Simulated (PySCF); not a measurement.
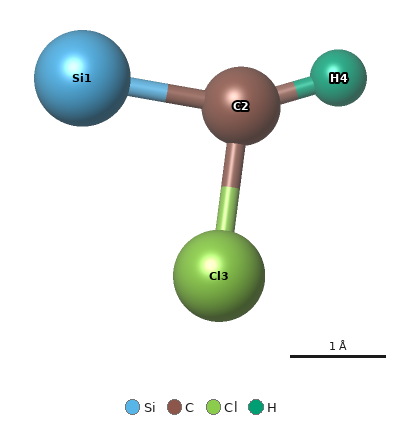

**Figure 1.** The structure (ball-and-stick view, seen on its broad side; atoms are numbered from 1 in the order of the input).

**Single-point calculation of CHClSi**

System: CHClSi.
Method: RHF-CCSD(T), frozen core/def2-TZVPP, density fitting (PySCF 2.14.0).

The geometry comes from this level: PBE0-D4/def2-TZVP.

**Input file**
```python
import json, numpy as np
from pyscf import gto, scf, dft, mp, cc
EV, BOHR = 27.211386245988, 0.529177210903
mol = gto.M(atom="""
Si 1.428295 1.636470 1.240696
C 0.013352 1.015385 0.512883
Cl 0.593739 -0.686392 0.688726
H -0.955428 1.103480 0.046804
""", basis="def2-tzvpp", charge=0, spin=0, max_memory=4335, verbose=0)
def mean_field(mol, dm=None):
    mf = scf.RHF(mol).density_fit()
    mf.conv_tol = 1e-9
    mf.kernel(dm0=dm)
    if not mf.converged: mf = mf.newton().run(mf.mo_coeff, mf.mo_occ)
    assert mf.converged
    return mf
def d4(mol):
    return 0.0, np.zeros((4, 3))
def energy_and_gradient(mol, dm=None):
    mf = mean_field(mol, dm); e, g = d4(mol)
    return mf, (mf.e_tot + e) * EV, (mf.nuc_grad_method().kernel()[:4] + g) * EV / BOHR
out = {}
mf = mean_field(mol); frozen = 11
print(f"Hartree-Fock energy {mf.e_tot * EV:.6f} eV")
m2 = mp.MP2(mf, frozen=frozen or None).run()
out.update(reference=mf.e_tot * EV, same_spin=m2.e_corr_ss * EV, opposite_spin=m2.e_corr_os * EV, energy=m2.e_tot * EV, converged=True, frozen=frozen)
print(f"MP2 correlation {m2.e_corr * EV:.6f} eV")
c = cc.CCSD(mf, frozen=frozen or None); c.conv_tol = 1e-7; c.max_cycle = 80; eris = c.ao2mo(); c.kernel(eris=eris); t = c.ccsd_t(eris=eris)
t1 = c.t1 if isinstance(c.t1, tuple) else (c.t1, c.t1); t2 = c.t2 if isinstance(c.t2, tuple) else (c.t2,)
T1 = np.sqrt(sum((a**2).sum() for a in t1) / 2 / (mol.nelectron - 2 * frozen))
print(f"CCSD correlation {c.e_corr * EV:.6f} eV, (T) {t * EV:.6f} eV, T1 diagnostic {T1:.4f}")
out.update(ccsd=c.e_corr * EV, triples=t * EV, t1=T1, largest_double=max(abs(a).max() for a in t2 if a.size), energy=(c.e_tot + t) * EV, converged=bool(c.converged))
out['triplet_stable'] = bool(mf.stability(internal=False, external=True, return_status=True)[3])
out['s2'] = mf.spin_square()[0]; out['nelec'] = mol.nelec
print(f"Total energy {out['energy']:.6f} eV, <S^2> {out['s2']:.4f}")
json.dump(out, open("out.json", "w"), default=float)
```

Run as:
```bash
OMP_NUM_THREADS=2 python run.py
```

**What the program printed**
```
Hartree-Fock energy -21410.293434 eV
MP2 correlation -12.210606 eV
CCSD correlation -13.078703 eV, (T) -0.710696 eV, T1 diagnostic 0.0161
Total energy -21424.082833 eV, <S^2> 0.0000
```

**Key numbers**

| quantity | value |
| --- | --- |
| outcome | converged |
| total energy | −21424.0828 eV |
| mean-field energy | −21410.2934 eV |
| CCSD correlation | −13.0787 eV |
| (T) correction | −0.7107 eV |
| T1 diagnostic | 0.016 |
| hardware | 2 threads of Arm Neoverse V1, 23 GiB of memory available, shared host |
| wall time | 73 s (CPU time 2.3 min) |
| peak memory | 0.58 GiB |
